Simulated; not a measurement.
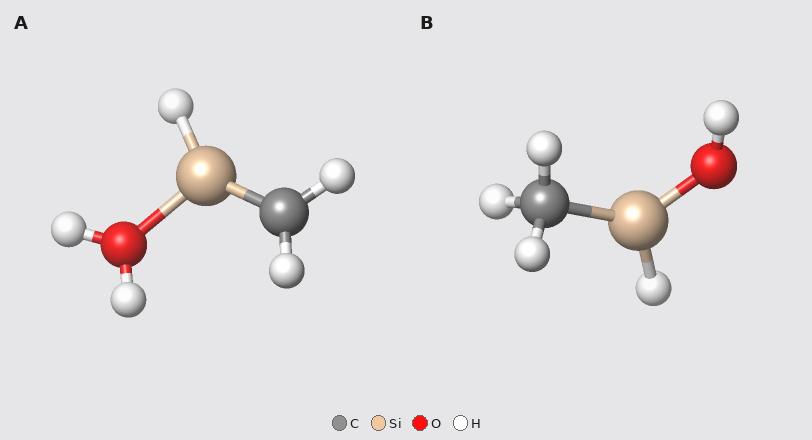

2 stationary structures of one formula. State: charge +1, singlet. Geometries: PBE0-D4/def2-TZVP. Electronic energies: RHF-CCSD(T) (frozen core)/def2-TZVPP, without zero-point energy. No frequency run is at hand to confirm each as a minimum. Each is one conformer, not always the lowest.

Rank them by energy, lowest first.

B is lowest; A lies 220.1 kJ/mol above it (C1).

Give E(B) − E(A) in kJ/mol at these levels too: B3LYP-D4/def2-TZVPP; PBE0-D4/def2-TZVPP; r2SCAN-D4/def2-TZVPP; RHF-CCSD(T) (frozen core)/def2-TZVPP; ωB97M-V/def2-TZVPP; PBE0-D4/def2-TZVP; PBE-D4/def2-TZVPP.

| level | E(B) − E(A) (kJ/mol) |
| --- | --- |
| B3LYP-D4/def2-TZVPP | −225.1 |
| PBE0-D4/def2-TZVPP | −225.7 |
| r2SCAN-D4/def2-TZVPP | −225.5 |
| RHF-CCSD(T) (frozen core)/def2-TZVPP | −220.1 |
| ωB97M-V/def2-TZVPP | −227.7 |
| PBE0-D4/def2-TZVP | −228.0 |
| PBE-D4/def2-TZVPP | −215.8 |

Time and hardware: 14 timed runs behind this (inputs of 8 atoms) needed 1.3 to 28 s of wall time each (median 2.8 s), on 2 threads of Arm Neoverse V2. The hosts were shared, so the times are rough. The program was a development build.
